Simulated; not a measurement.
# Band structure of 1T-GeI₂ monolayer

1T-GeI₂ monolayer, a = 4.209 Å in the plane. These bands were computed with PBE (a plane-wave cutoff of 420 eV and 12 × 12 × 1 k-points). Zero is the top of the valence band.

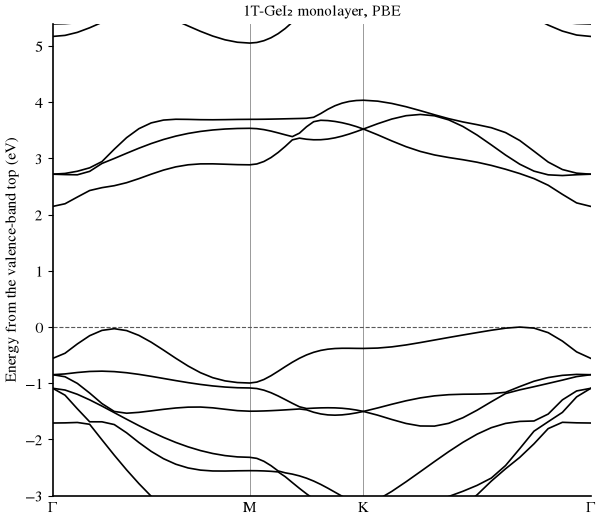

Along this path the valence-band top lies between Γ and K (about 31 % of the way from Γ) and the conduction-band bottom at Γ. That makes an indirect gap of 2.15 eV. Vertical transitions start at 2.54 eV, between Γ and M (about 25 % of the way from Γ). PBE as a rule gives too small a gap, so the measured one is probably larger. Spin–orbit coupling is left out.

| point | highest filled (eV) | lowest empty (eV) | difference (eV) |
| --- | --- | --- | --- |
| Γ | −0.56 | 2.15 | 2.70 |
| M | −1.00 | 2.89 | 3.88 |
| K | −0.38 | 3.52 | 3.90 |

Run time: 11 s on 4 threads of Arm Neoverse V2, shared host (SCF, bands and DOS, PBE-D4, GeI2, 3 atoms, k-mesh 12×12×1, cutoff 420 eV).
